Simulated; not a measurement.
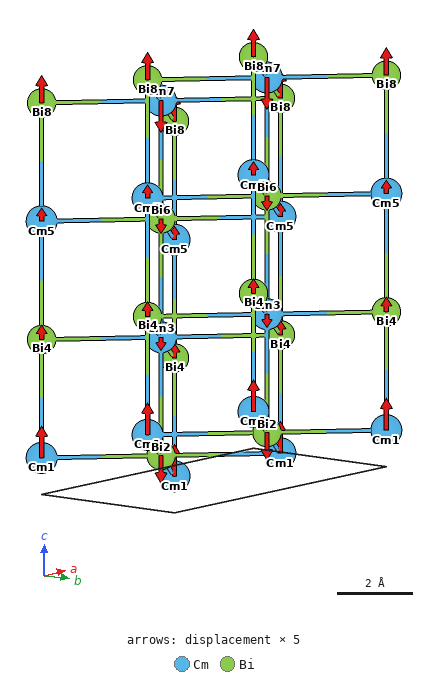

A relaxation of a slab of composition CmBi (cut from the Fm-3m phase). The starting structure is drawn; red arrows show the displacements, magnified 5 times.

The picture is a ball-and-stick view of the 2 × 1 repeat of the cell, outlined in the plane, without the vacuum, seen from a free direction.

The slab is the (1 0 0) face of CmBi.

All numbers below come from DFT PBE+U, scalar-relativistic, plane waves, PAW. (plane-wave cutoff 420 eV; k-point mesh 6 × 6 × 1; occupations gaussian; smearing width 0.1 eV; U Cm 4.0 eV; collinear spin; dipole correction; atoms relaxed in a fixed cell; force threshold 0.02 eV/Å; at most 60 steps)

Question: Describe the change and its energy.

Answer: Over 3 geometry steps the energy falls by 0.158 eV per cell of the calculation. Largest force component: 0.59 eV/Å at the start, 0.006 eV/Å at the end. The largest moves relative to the structure's centre, 0.18 Å, are those of Cm1 and Cm7. Cm7 goes along the normal (−c). By element the largest moves are Cm 0.18 Å, Bi 0.16 Å. The cell doesn't change. Near-neighbour distances that change, for instance: Bi6–Cm7 3.240 → 3.145 Å, Bi2–Cm3 3.240 → 3.319 Å, Cm1–Bi2 3.240 → 3.257 Å, Bi4–Cm5 3.240 → 3.233 Å. Among the angles between lasting bonds that change: Cm1–Bi2–Cm1 180.0° → 168.2°, Bi2–Cm1–Bi2 180.0° → 168.2°, Bi2–Cm1–Bi4 90.0° → 95.9°. The run may lie on a higher electronic state than the lowest, so the end point isn't shown to be the ground-state structure. The run took 100 s on 4 threads of Intel(R) Xeon(R) Platinum 8259CL CPU @ 2.50GHz (Skylake/Cascade Lake) (shared host), peak memory 2 GiB.
